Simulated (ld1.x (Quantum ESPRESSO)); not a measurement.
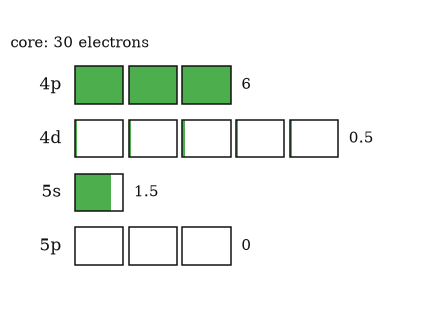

Fig. 1: The valence shells of the reference configuration: a box for each of the 2l + 1 orbitals, shaded by the share of the shell that is filled, with the electron count at the right.

# Run report: Sr, pseudopotential generation

Strontium (Sr, Z = 38), core [Ar] 3d10 4s2, reference valence 4p6 4d0.5 5s1.5 5p0, valence charge 8. Level asked for: PAW potential, BP86, scalar-relativistic, made with ld1.x (Quantum ESPRESSO) 7.5.

### Input
```
 &input
   title='Sr', zed=38., rel=1, dft='BP', iswitch=3,
   config='[Kr] 4d0.5 4f-2 5s1.5 5p0',
   nld=4, rlderiv=3.95, eminld=-4.0, emaxld=5.0, deld=0.02
 /
 &inputp
   pseudotype=3, lpaw=.true., tm=.true., lloc=-1, rcloc=2.60,
   nlcc=.true.,
   which_augfun='BESSEL', rmatch_augfun=1.90,
   file_pseudopw='Sr.UPF', file_wfcaegen='ae.wfc', file_wfcncgen='nc.wfc', file_beta='beta', file_chi='chi', file_wfcusgen='us.wfc'
 /
8
5S  1  0   1.50   0.00  3.15  3.50  0.0
5S  1  0   0.00   3.05  3.15  3.50  0.0
4P  2  1   6.00   0.00  2.10  2.20  0.0
5P  3  1   0.00   0.00  2.10  2.20  0.0
4D  3  2   0.50   0.00  2.55  3.40  0.0
4D  3  2   0.00   2.40  2.55  3.40  0.0
4F  4  3  -2.00  -0.15  3.25  3.65  0.0
4F  4  3  -2.00   2.10  3.25  3.65  0.0
 &test
   configts(1)='4p6 4d0.5 5s1.5 5p0'
 /
```

Hardware: 1 CPU thread, shared host.

Run as:
```bash
ld1.x < Sr.in > Sr.out
```

### Output
```
     Program LD1 v.7.5
     --------------------------- All-electron run ----------------------------

     Sr
     scalar relativistic calculation

     atomic number is 38.00
     dft =BP   lsd =0 sic =0 latt =0  beta=0.20 tr2=1.0E-14
     Exchange-correlation= BP
                           (   1   1   1   1   0   0   0)
     mesh =1221 r(mesh) = 100.72700 a.u. xmin = -7.00 dx = 0.01250
     1 Ry =  13.60569312 eV, c = 137.03599908

     n l     nl                  e(Ry)          e(Ha)          e(eV)
     1 0     1S 1( 2.00)     -1171.6280      -585.8140    -15940.8112
     2 0     2S 1( 2.00)      -158.6111       -79.3056     -2158.0146
     2 1     2P 1( 6.00)      -140.9303       -70.4651     -1917.4540
     3 0     3S 1( 2.00)       -24.4953       -12.2477      -333.2758
     3 1     3P 1( 6.00)       -18.7909        -9.3954      -255.6631
     4 0     4S 1( 2.00)        -2.9678        -1.4839       -40.3783
     4 1     4P 1( 6.00)        -1.6417        -0.8209       -22.3365
     3 2     3D 1(10.00)        -9.3737        -4.6869      -127.5360
     4 2     4D 1( 0.50)        -0.0840        -0.0420        -1.1434
     5 0     5S 1( 1.50)        -0.2571        -0.1285        -3.4975
     5 1     5P 1( 0.00)        -0.0957        -0.0479        -1.3023

     final scf error:  7.0E-15 reached in  31 iterations

     Etot =   -6360.433025 Ry,   -3180.216513 Ha,  -86538.099870 eV

     Ekin =    6522.461659 Ry,    3261.230829 Ha,   88742.611737 eV
     Encl =  -15317.655442 Ry,   -7658.827721 Ha, -208407.319311 eV
     Eh   =    2646.198894 Ry,    1323.099447 Ha,   36003.370099 eV
     Exc  =    -211.438136 Ry,    -105.719068 Ha,   -2876.762394 eV

     normalization and overlap integrals

     s(1S/1S) =  1.000000  <r> =   0.0392  <r2> =    0.0021  r(max) =   0.0257
     s(2S/2S) =  1.000000  <r> =   0.1725  <r2> =    0.0351  r(max) =   0.1459
     s(2P/2P) =  1.000000  <r> =   0.1504  <r2> =    0.0277  r(max) =   0.1165
     s(3S/3S) =  1.000000  <r> =   0.4921  <r2> =    0.2780  r(max) =   0.4382
     s(3P/3P) =  1.000000  <r> =   0.4985  <r2> =    0.2902  r(max) =   0.4328
     s(4S/4S) =  1.000000  <r> =   1.3584  <r2> =    2.0996  r(max) =   1.1911
     s(4P/4P) =  1.000000  <r> =   1.5738  <r2> =    2.8609  r(max) =   1.3330
     s(3D/3D) =  1.000000  <r> =   0.4983  <r2> =    0.3028  r(max) =   0.3772
     s(4D/4D) =  1.000000  <r> =   3.7411  <r2> =   18.3305  r(max) =   2.1977
     s(5S/5S) =  1.000000  <r> =   4.3795  <r2> =   21.8853  r(max) =   3.7151
     s(5P/5P) =  1.000000  <r> =   5.9826  <r2> =   41.2045  r(max) =   5.0149

     ------------------------ End of All-electron run ------------------------

     --------------------- Generating PAW atomic setup --------------------

      Generating local potential from pseudized AE potential:
      Matching radius rcloc =   2.6000

      Local pseudo, rcloc= 2.618 Estimated cut-off energy=     3.60 Ry

      Computing core charge for nlcc:

       r > 0.95 : true rho core
       r < 0.95 : rho core = a sin(br)/r    a=  10.76  b=   2.72

      Integrated core pseudo-charge :   6.28
      Wfc-us  5S rcutus= 3.534  Estimated cut-off energy=     9.82 Ry
      Wfc-us  5S rcutus= 3.534  Estimated cut-off energy=     9.48 Ry
      Wfc-us  4P rcutus= 2.198  Estimated cut-off energy=    17.13 Ry
      Wfc-us  5P rcutus= 2.198  Estimated cut-off energy=    29.56 Ry
      Wfc-us  4D rcutus= 3.362  Estimated cut-off energy=     9.99 Ry
      Wfc-us  4D rcutus= 3.362  Estimated cut-off energy=    10.76 Ry
      Wfc-us  4F rcutus= 3.623  Estimated cut-off energy=    10.52 Ry
      Wfc-us  4F rcutus= 3.623  Estimated cut-off energy=    17.83 Ry

     Required augmentation: BESSEL   radius:    1.900000
     Suggested rho cutoff for augmentation:  42.14 Ry

     Estimated PAW energy = -239.628258 Ryd

     The PAW screened D coefficients
     1.93535    -0.05730     0.00000     0.00000     0.00000     0.00000
     0.00000     0.00000
    -0.05730     0.33299     0.00000     0.00000     0.00000     0.00000
     0.00000     0.00000
     0.00000     0.00000    -0.73226    -0.12065     0.00000     0.00000
     0.00000     0.00000
     0.00000     0.00000    -0.12065    -0.04614     0.00000     0.00000
     0.00000     0.00000
     0.00000     0.00000     0.00000     0.00000    -0.10044     0.03997
     0.00000     0.00000
     0.00000     0.00000     0.00000     0.00000     0.03997     0.35448
     0.00000     0.00000
     0.00000     0.00000     0.00000     0.00000     0.00000     0.00000
    -0.00299    -0.00966
     0.00000     0.00000     0.00000     0.00000     0.00000     0.00000
    -0.00966     0.06162

     The PAW descreened D coefficients (US)
    -1.75668     0.53640     0.00000     0.00000     0.00000     0.00000
     0.00000     0.00000
     0.53640     0.65463     0.00000     0.00000     0.00000     0.00000
     0.00000     0.00000
     0.00000     0.00000    -0.52946    -0.23507     0.00000     0.00000
     0.00000     0.00000
     0.00000     0.00000    -0.23507    -0.11525     0.00000     0.00000
     0.00000     0.00000
     0.00000     0.00000     0.00000     0.00000     0.66108     0.92983
     0.00000     0.00000
     0.00000     0.00000     0.00000     0.00000     0.92983     0.84210
     0.00000     0.00000
     0.00000     0.00000     0.00000     0.00000     0.00000     0.00000
    -0.00865     0.04088
     0.00000     0.00000     0.00000     0.00000     0.00000     0.00000
     0.04088     0.37814

     ------------------- End of pseudopotential generation -------------------

     --------------------------- All-electron run ----------------------------

     Sr
     scalar relativistic calculation

     atomic number is 38.00
     dft = SLA  PZ   B88  P86   lsd =0 sic =0 latt =0  beta=0.20 tr2=1.0E-14
     Exchange-correlation=  SLA  PZ   B88  P86
                           (   1   1   1   1   0   0   0)
     mesh =1221 r(mesh) = 100.72700 a.u. xmin = -7.00 dx = 0.01250
     1 Ry =  13.60569312 eV, c = 137.03599908

     n l     nl                  e(Ry)          e(Ha)          e(eV)
     1 0     1S 1( 2.00)     -1171.6280      -585.8140    -15940.8112
     2 0     2S 1( 2.00)      -158.6111       -79.3056     -2158.0146
     2 1     2P 1( 6.00)      -140.9303       -70.4651     -1917.4540
     3 0     3S 1( 2.00)       -24.4953       -12.2477      -333.2758
     3 1     3P 1( 6.00)       -18.7909        -9.3954      -255.6631
     4 0     4S 1( 2.00)        -2.9678        -1.4839       -40.3783
     4 1     4P 1( 6.00)        -1.6417        -0.8209       -22.3365
     3 2     3D 1(10.00)        -9.3737        -4.6869      -127.5360
     4 2     4D 1( 0.50)        -0.0840        -0.0420        -1.1434
     5 0     5S 1( 1.50)        -0.2571        -0.1285        -3.4975
     5 1     5P 1( 0.00)        -0.0957        -0.0479        -1.3023

     final scf error:  7.0E-15 reached in  31 iterations

     Etot =   -6360.433025 Ry,   -3180.216513 Ha,  -86538.099870 eV

     Ekin =    6522.461659 Ry,    3261.230829 Ha,   88742.611737 eV
     Encl =  -15317.655442 Ry,   -7658.827721 Ha, -208407.319311 eV
     Eh   =    2646.198894 Ry,    1323.099447 Ha,   36003.370099 eV
     Exc  =    -211.438136 Ry,    -105.719068 Ha,   -2876.762394 eV

     normalization and overlap integrals

     s(1S/1S) =  1.000000  <r> =   0.0392  <r2> =    0.0021  r(max) =   0.0257
     s(2S/2S) =  1.000000  <r> =   0.1725  <r2> =    0.0351  r(max) =   0.1459
     s(2P/2P) =  1.000000  <r> =   0.1504  <r2> =    0.0277  r(max) =   0.1165
     s(3S/3S) =  1.000000  <r> =   0.4921  <r2> =    0.2780  r(max) =   0.4382
     s(3P/3P) =  1.000000  <r> =   0.4985  <r2> =    0.2902  r(max) =   0.4328
     s(4S/4S) =  1.000000  <r> =   1.3584  <r2> =    2.0996  r(max) =   1.1911
     s(4P/4P) =  1.000000  <r> =   1.5738  <r2> =    2.8609  r(max) =   1.3330
     s(3D/3D) =  1.000000  <r> =   0.4983  <r2> =    0.3028  r(max) =   0.3772
     s(4D/4D) =  1.000000  <r> =   3.7411  <r2> =   18.3305  r(max) =   2.1977
     s(5S/5S) =  1.000000  <r> =   4.3795  <r2> =   21.8853  r(max) =   3.7151
     s(5P/5P) =  1.000000  <r> =   5.9826  <r2> =   41.2045  r(max) =   5.0149

     ------------------------ End of All-electron run ------------------------

     Computing logarithmic derivative in   3.93017

       Warning: n=1, l=0 expected 0 nodes, found 1
       Setting wfc to zero for this iteration
       (This warning will only be printed once per wavefunction)

       Zero norm: self consistency problem; state:  3 (l=  0, j=0.0)

 %%%%%%%%%%%%%%%%%%%%%%%%%%%%%%%%%%%%%%%%%%%%%%%%%%%%%%%%%%%%%%%%%%%%%%%%%%%%%%
     Error in routine new_paw_hamiltonian (1):
     negative rho
 %%%%%%%%%%%%%%%%%%%%%%%%%%%%%%%%%%%%%%%%%%%%%%%%%%%%%%%%%%%%%%%%%%%%%%%%%%%%%%

     stopping ...
```

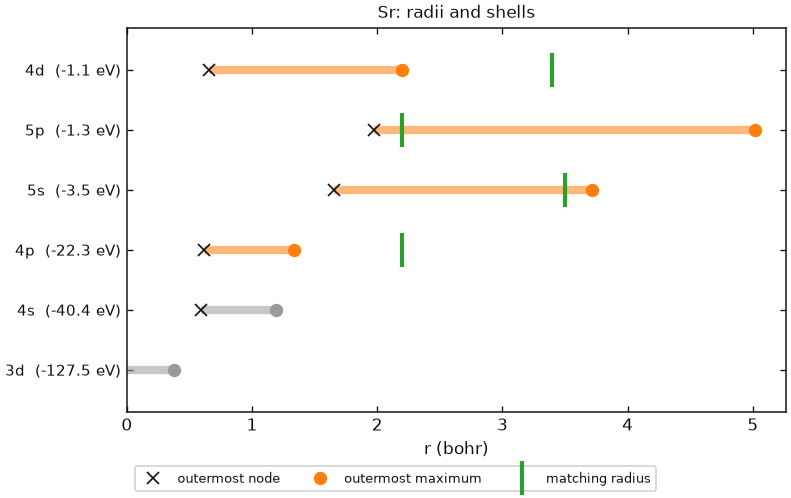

Fig. 2: Outer shells of the all-electron reference atom: each bar runs from the outermost node (or the nucleus) to the outermost maximum of u(r); the tick is the radius chosen for the pseudo-wave. Shells without a tick have no pseudo-wave of their own. Levels, nodes and maxima are from ld1.x, scalar-relativistic.

- Radii against the shells: 4p: 2.20 bohr, outside the maximum; 5s: 3.50 bohr, between node and maximum; 5p: 2.20 bohr, between node and maximum; 4d: 3.40 bohr, outside the maximum.

### What the run reported

| quantity | value |
| --- | --- |
| outcome | ended with an error |
| wall time | 0.51 s |

### What went wrong

The generator stopped with the message “new_paw_hamiltonian: negative rho”. In words: the spherical valence density built from the smooth waves and the augmentation charge turned negative at some radius.
